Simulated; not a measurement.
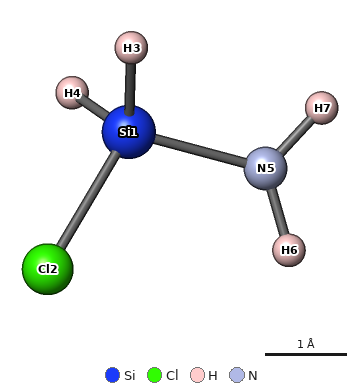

Starting structure of SiNH4Cl. A ball-and-stick model, seen at a tilt.

The run prepares the start of a later molecular dynamics calculation, from a guessed geometry.

Method: RKS PBE0-D4/def2-SVPD.

Input
```yaml
crystal:
  periodic: [false, false, false]
  atoms:
    - { symbol: Si, position_ang: [0.0, 0.0, 0.0] }
    - { symbol: Cl, position_ang: [0.0, 0.0, 2.13] }
    - { symbol: H, position_ang: [1.3768, 0.0, -0.4862] }
    - { symbol: H, position_ang: [-0.6877, 1.1914, -0.4862] }
    - { symbol: "N", position_ang: [-0.8572, -1.4851, -0.6061] }
    - { symbol: H, position_ang: [-1.3922, -2.1014, 0.0704] }
    - { symbol: H, position_ang: [-0.8219, -1.7344, -1.6357] }
basis:
  gaussian: { orbitals: def2-SVPD }
hamiltonian:
  xc: pbe0
  dispersion: d4
relax:
  f_tol: 0.02
  max_steps: 40
```

Run as
```bash
dft run input.yaml --threads 2 --pin off --max-ram 3072MiB --backend cpu --events-out ev --progress --plain --runs-dir out
```

What does the optimiser find from here?

The energy falls by 10.9 kcal/mol in 13 accepted moves (16 points after the start). The largest force component goes from 2.2 to 0.0047 eV/Å. The line search rejected the trial steps at points 4, 12, 15 of the run, counted from 0. The forces were under the threshold at step 13 (counted from 0), but the run went on from there. The largest move after the best rigid fit is that of H7, 1.05 Å. By element the largest moves are H 1.05 Å, Cl 0.34 Å, N 0.14 Å, Si 0.07 Å. Among the contacts that change: Si1–N5 1.819 → 1.715 Å, N5–H6 1.060 → 1.011 Å, Si1–Cl2 2.130 → 2.100 Å, Si1–H3 1.460 → 1.484 Å. Bond angles that change, for instance: H6–N5–H7 120.0° → 111.6°, Cl2–Si1–N5 109.5° → 114.8°, H3–Si1–H4 109.5° → 114.0°. Cost: 50 s on 2 threads of Intel(R) Xeon(R) Platinum 8259CL CPU @ 2.50GHz (Skylake/Cascade Lake) (shared host), peak memory 0.21 GiB.

The structure at the end:

```xyz
7

Si   -0.0513   -0.0293   -0.0332
Cl    0.2938   -0.1521    2.0349
H     1.2919    0.1034   -0.6491
H    -0.9198    1.1594   -0.2180
N    -0.8353   -1.3951   -0.7133
H    -1.8244   -1.5532   -0.5730
H    -0.3370   -2.2626   -0.8623
```

After the run, drawn alike:

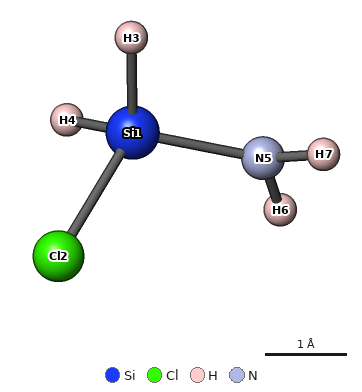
